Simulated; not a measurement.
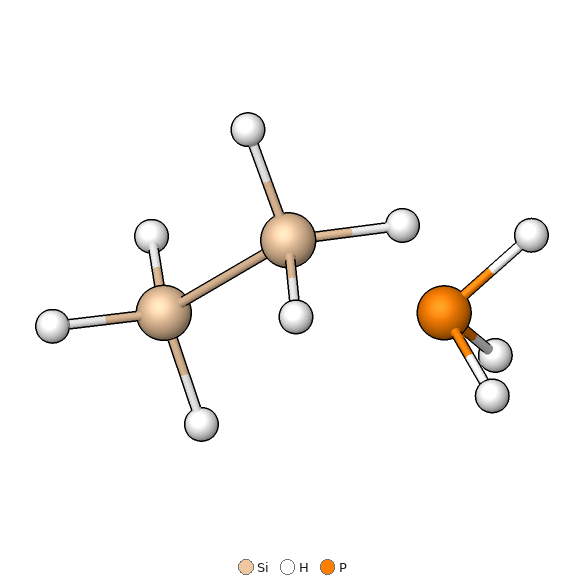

Harmonic vibrations computed with RKS PBE0-D4/def2-TZVP at a stationary point of the same level.

Is this a minimum or a saddle point?

Answer. A minimum: no imaginary frequency, and the lowest mode lies at 35 cm⁻¹.

List the wavenumbers.

Answer. 30 modes: 35, 48, 52, 61, 100, 111, 183, 363, 380, 433, 622, 624, 837, 910, 925, 934, 941, 947, 1001, 1131, 1132, 2206, 2213, 2220, 2221, 2229, 2238, 2414, 2425, 2428 cm⁻¹.

Run time: the PBE0-D4/def2-TZVP vibrational analysis behind this (12 atoms in its input) took 2 min on 4 threads of Intel Xeon Platinum 8259CL. The host was shared with other jobs. The program was a development build.
